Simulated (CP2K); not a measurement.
Consider morpholine at its PBE geometry (Å).

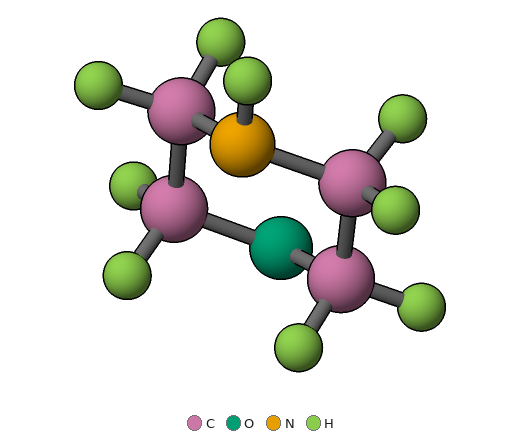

The molecule (carbon pink, oxygen teal, nitrogen orange, hydrogen green).

```xyz
15

C     1.1945   -0.5501   -0.3395
C     0.0567   -1.4830    0.0606
O    -1.2215   -0.9356   -0.3065
C    -1.4083    0.3446    0.3212
C    -0.3050    1.3215   -0.0714
N     0.9914    0.7490    0.3149
H     1.2130   -0.4746   -1.4470
H     2.1541   -0.9749   -0.0098
H     0.0850   -1.6566    1.1529
H     0.1352   -2.4473   -0.4582
H    -1.4197    0.2199    1.4204
H    -2.3914    0.7049   -0.0093
H    -0.4519    2.2750    0.4572
H    -0.3804    1.5170   -1.1617
H     1.7484    1.3899    0.0763
```

Method: CP2K XAS_TDP, all-electron GAPW, PBEh(45%), aug-cc-pVDZ, TDA, no relativity.

**Question.** Predict the bright core excitations at the C K edge.

Leading lines: C1 284.35 eV and C2 285.00 eV. The leading line of an atom is its first one with 35 % of the strongest within 2.5 eV of its lowest line over the strength cut. 

The first six lines of each atom with a strength over 0.0015:

```csv
atom,energy (eV),states,"strength, one atom"
"C1 (bonded to C, N and 2 H), 2 alike",284.35,1,0.0128
,284.99,1,0.0194
,285.30,1,0.0048
,285.69,1,0.0016
,286.01,1,0.0053
,286.27,1,0.0047
"C2 (bonded to C, O and 2 H), 2 alike",285.00,1,0.0222
,285.55,1,0.0214
,285.64,1,0.0155
,285.99,1,0.0042
,286.66,1,0.0064
,287.17,1,0.0052
```

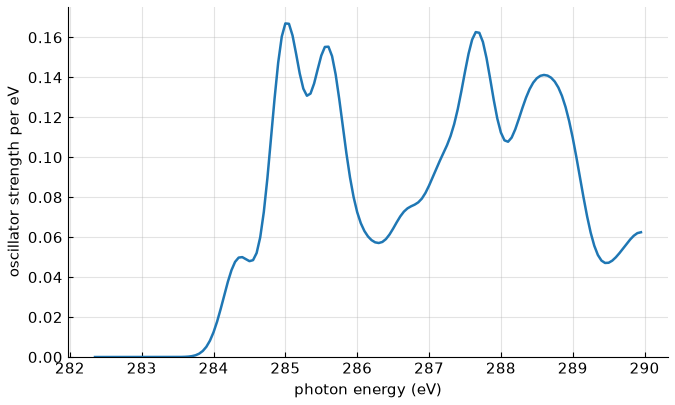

All atoms added, broadened by 0.5 eV.

Lines are vertical, at one geometry, with no vibrational structure. Without a correction of the core level, line positions, and the gaps between valence and Rydberg lines, follow the share of exact exchange. At this level such K lines come out 3 to 6 eV under measured ones. These values hold no scalar relativity, about 0.1 eV for C 1s. Rydberg lines, and the discretised continuum above threshold, depend on the basis and the box.

Cost of the run (CP2K, core-level spectrum, PBEh(45%), all-electron, C4H9NO, 15 atoms, basis aug-cc-pVDZ): 88 s of wall time on 2 threads of Arm Neoverse V2, shared host.

[Banner, clock and machine lines of the logs are left out without a mark of their own.]

[Logs are printed without paths, hosts, clocks, repeated set-up lines and the standing remarks that a program may print on its own settings, such as how far it seeks lower states.]

[Hosts, paths, dates, database ids (printed as entryN), source tags and the programs' standing remarks are cut or masked in the printed files.]
